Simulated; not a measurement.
EuSc$_{2}$Ga$_{6}$: single-point calculation (part 1 of 3)

The run: single-point calculation of EuSc$_{2}$Ga$_{6}$ (18 atoms in the cell). Method and program: DFT PBEsol, scalar-relativistic, plane waves, PAW, spin-polarised.

It belongs to a series of runs on one base structure; here: search for the state of the open shells. Figures and captions count atoms from 1; the log counts them from 0 in places.

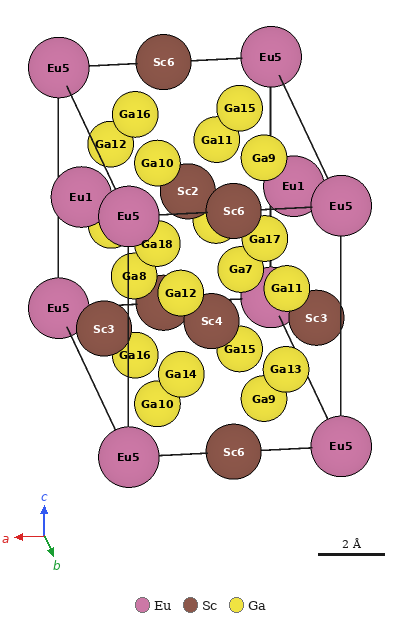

*The structure (spheres-only view of the cell of the calculation, seen at an oblique angle; atoms are numbered from 1 in the order of the input). An atom can appear more than once, as a periodic image.*

### The input
```yaml
crystal:
  lattice:
    - [0.0, 0.0, 6.9079879416]
    - [-6.4616988089, 3.7306635467, 0.0]
    - [1.0e-10, -7.4613270934, 0.0]
  atoms:
    - { symbol: Eu, position: [-0.0009674881, 0.3298718291, 0.6662200837], spin: 6.0 }
    - { symbol: Sc, position: [0.4981470942, 0.3299541308, 0.6674631048] }
    - { symbol: Sc, position: [0.0040156764, 0.666816438, 0.3285605477] }
    - { symbol: Sc, position: [0.4972273584, 0.6647040399, 0.3354026429] }
    - { symbol: Eu, position: [-0.0034833818, -0.001528966, -0.000976042], spin: 6.0 }
    - { symbol: Sc, position: [0.5021034742, -0.004824675, -0.0024000082] }
    - { symbol: Ga, position: [0.2498913671, 0.3320703918, 0.3330775968] }
    - { symbol: Ga, position: [0.7515842492, 0.3316118884, 0.3280234884] }
    - { symbol: Ga, position: [0.2506218019, 0.6668692156, 0.0039869807] }
    - { symbol: Ga, position: [0.7511017295, 0.6626790085, 0.0020144685] }
    - { symbol: Ga, position: [0.2512836492, -0.0052038422, 0.6640906095] }
    - { symbol: Ga, position: [0.7524265872, -0.0006466115, 0.6703786981] }
    - { symbol: Ga, position: [0.2571553177, 0.0008018816, 0.3320614448] }
    - { symbol: Ga, position: [0.7510257516, 0.0033993543, 0.3354214329] }
    - { symbol: Ga, position: [0.2550247861, 0.3317056102, 0.0029718833] }
    - { symbol: Ga, position: [0.7466586949, 0.3325184215, -0.000270146] }
    - { symbol: Ga, position: [0.2467959076, 0.6674166899, 0.6689615941] }
    - { symbol: Ga, position: [0.7545649706, 0.6710826429, 0.6731724418] }
basis:
  ecutwfc: 420
kpoints:
  mp_grid: { grid: [1, 1, 1], shift: [0.0, 0.0, 0.0] }
hamiltonian:
  xc: pbesol
scf:
  occupations: { method: gaussian, width: 0.05 }
output:
  forces: true
  stress: true
  eigenvalues: true
  populations: true
  hubbard: { sites: [{ species: Eu, l: f }] }
magnetization:
  spin_polarized: true
```

Machine: 8 threads of Arm Neoverse V1, 24 GiB of memory available, shared host.

Launch command:
```bash
dft run input.yaml --threads 8 --pin off --max-ram 14336MiB --backend cpu --events-out ev --progress --plain --runs-dir out
```

### The program's output
```
Warning: where an SCF of this run starts from atoms to list the orders of its open shells, Eu (sites 0, 4, from 0) starts with 6.32 μB on its 4f shell, in the place of the 6.00 μB that the deck gives it: an open f shell starts with all that it can hold by Hund's first rule. To start from spheres of the given moment, type scf.initial_density.shell_occupations: []
Eu: projections on atomic orbitals take those of the free atom [Kr 4d10] 4f7 5s2 5p6 5d0 6s2, of charge +0.00 (hamiltonian.pseudopotentials.projection_atoms); the dataset's partial waves leave at most 1.0e-3 of an orbital's norm unspanned inside its sphere
Engine: dft, aarch64-unknown-linux-gnu
Pseudopotentials: kind: paw
Pseudopotential: Eu, paw, valence charge 17, recommended cutoff 420 eV (normal), Eu.paw
Pseudopotential: Sc, paw, valence charge 11, recommended cutoff 420 eV (normal), Sc.paw
Pseudopotential: Ga, paw, valence charge 13, recommended cutoff 420 eV (normal), Ga.paw
Functional definition: PBEsol
  exchange = pbesol_x
  correlation = pbesol_c
Crystal: 18 atoms, lattice volume = 333.054 Å³
Basis set: ecut = 420 eV, 6503 PW (Γ), exchange–correlation on 96×100×100 points (8 copies of the dense FFT grid, shifted against one another)
Bands: 148, of which v1, the nominal top of the filled ones, is band 117 counted from 1 (116 counted from 0)
Symmetry: 1 space group operations
Space group: P1 (ITA 1), of the structure as read, at distance tolerance 6.9e-5 Å
Magnetic group: BNS 1.1 (UNI 1), of the structure as read, at distance tolerance 6.9e-5 Å
k-points: 1
Non-local potential: Eu, projectors of the file, l = 0: 3, l = 1: 2, l = 2: 2, l = 3: 3
Non-local potential: Sc, projectors of the file, l = 0: 3, l = 1: 2, l = 2: 3, l = 3: 1
Non-local potential: Ga, projectors of the file, l = 0: 2, l = 1: 2, l = 2: 3, l = 3: 1
PAW form: soft (Blöchl's): semilocal exchange-correlation on the pseudo side does not see the compensation charge
PAW frozen core: Eu, regenerated for the run's functional, and the local potential with it (the file was generated under x = pbe(κ = 0.804, μ = 0.2195149727645171), c = pbe(β = 0.06672455060314922))
PAW frozen core: Sc, regenerated for the run's functional, and the local potential with it (the file was generated under x = pbe(κ = 0.804, μ = 0.2195149727645171), c = pbe(β = 0.06672455060314922))
PAW frozen core: Ga, regenerated for the run's functional, and the local potential with it (the file was generated under x = pbe(κ = 0.804, μ = 0.2195149727645171), c = pbe(β = 0.06672455060314922))
PAW one-centre angular grid: Eu, 590 points (default); XC on 64 Gauss nodes
PAW one-centre angular grid: Sc, 590 points (default); XC on 64 Gauss nodes
PAW one-centre angular grid: Ga, 590 points (default); XC on 64 Gauss nodes
Initial density: superposition of atomic densities (chi_scale 0.1, normalization cell)
Starting moments: Σ|m| = 12 μB on 2 of 18 sites
Initial wavefunctions: pseudopotential atomic-orbital guess
Functional: x = pbesol(κ = 0.804, μ = 0.12345679012345678), c = pbesol(β = 0.046)
```

Run time: the PBEsol single point behind this (18 atoms in its input) took 10 s on 8 threads of Arm Neoverse V1. The machine was shared, so the time is rough. The program was a development build.
